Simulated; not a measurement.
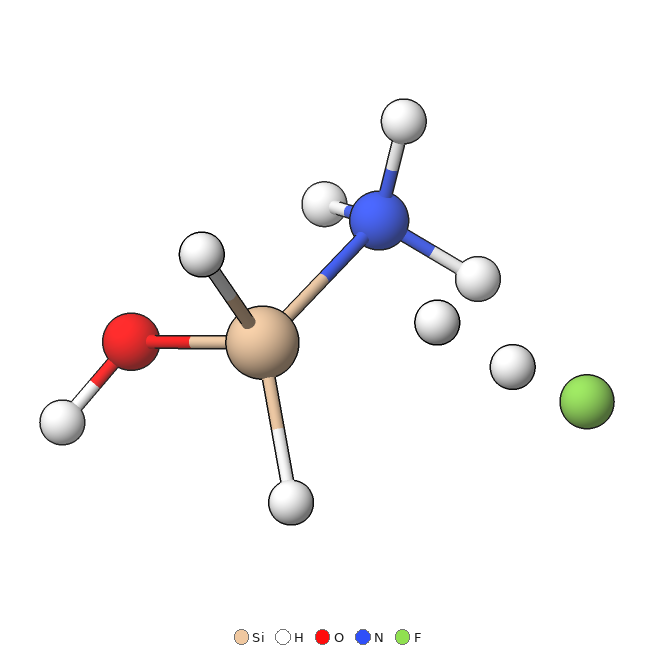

Geometry: start. Properties computed with RKS PBE0-D4/def2-SVP.

### What is the dipole moment?

4.26 D.

The PBE0-D4/def2-SVP run behind this (12 atoms in its input) took 49 s on 4 threads of Arm Neoverse V2. The host was shared with other jobs. The program was a development build.
